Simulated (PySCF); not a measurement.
C2H11BO2Si3

```xyz
19

C    -3.0910   -0.2752   -0.4294
C    -1.9834    0.3955    0.3722
Si   -0.3575    0.4598   -0.6200
O     0.6203    1.4711    0.2431
B     1.8542    1.5777    0.7143
Si    3.1400    0.1025    0.4345
O     2.3012   -1.1087   -0.3094
Si    0.8194   -1.5169   -0.8437
H    -2.8157   -1.2954   -0.6893
H    -3.2718    0.2685   -1.3536
H    -4.0219   -0.3052    0.1345
H    -1.8493   -0.1444    1.3127
H    -2.2997    1.4056    0.6396
H    -0.5535    1.2834   -1.8307
H     2.0955    2.5821    1.2950
H     3.6857   -0.5711    1.6240
H     4.2584    0.3236   -0.4958
H     0.4074   -2.6374    0.0164
H     1.0520   -2.0061   -2.2068
```

Geometry: GFN2-xTB.

These are results of PBE0/pcSseg-1, SCF density, gas phase, non-relativistic (PySCF 2.14.0), not measurements.

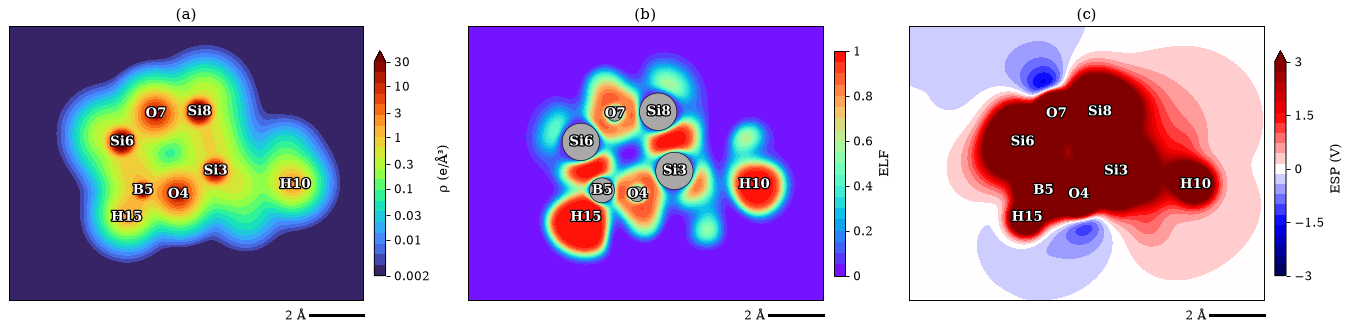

Figure 1. (a) total electron density; (b) electron localisation function; (c) molecular electrostatic potential on the plane of atoms B5, Si6 and O7. Grey discs cover the atomic cores in the ELF map.

**Read the bonding off the picture.**

The section cuts through Si, O, B and H sites.
B–O (1.33 Å): ρ at the midpoint is about 2.2 e/Å³; the ELF peaks at about 0.90 between the atoms: a short, strongly polar bond.
Si–O (1.63 Å): the density is about 1.1 e/Å³ at the midpoint; the ELF peaks at about 0.85 between the atoms: a polar covalent bond.
Si–B (1.98 Å): ρ at the midpoint is about 0.87 e/Å³; the ELF peaks at about 1 between the atoms; localised, covalent bonding.
Si–Si (2.31 Å): the density is about 0.7 e/Å³ at the midpoint; the ELF peaks at about 1 between the atoms; a shared electron pair.
The ELF also peaks beside O4 and O7, away from the bonds: lone-pair regions.
In this plane, outside the dense part of the molecule, the potential is most negative (−1.6 V) near O7.

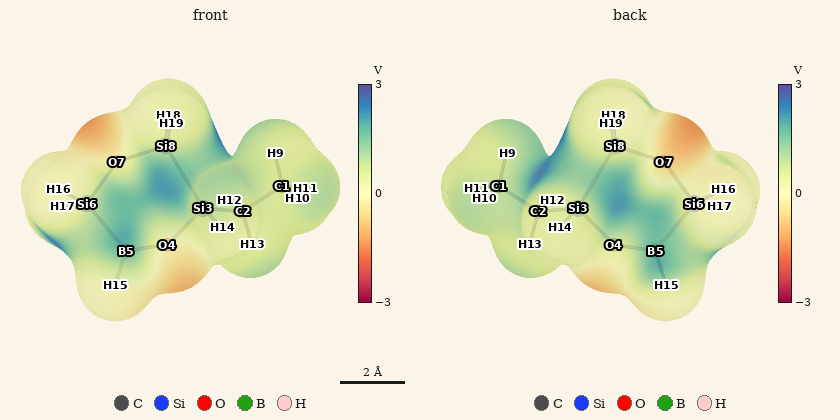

Figure 2. The electrostatic potential painted on the density surface at 0.004 e/bohr³, seen from the front and from behind; the colour scale runs from red (negative) to blue (positive).

**Describe the electrostatic potential map.**

The most negative region (about −1.3 V, or −30 kcal/mol for a unit charge) lies over O7, the most positive (about +2.6 V, or +60 kcal/mol for a unit charge) over Si3, Si6 and Si8. O7 is a likely acceptor of a hydrogen bond.

**How polar is the molecule by this calculation?**

Its dipole moment is 2.11 D.

The PBE0/pcSseg-1 NMR shielding run behind this (19 atoms in its input) took 89 s of wall time on one thread of Arm Neoverse N1, with a peak memory of 0.94 GiB. The host was shared, so the time is rough.
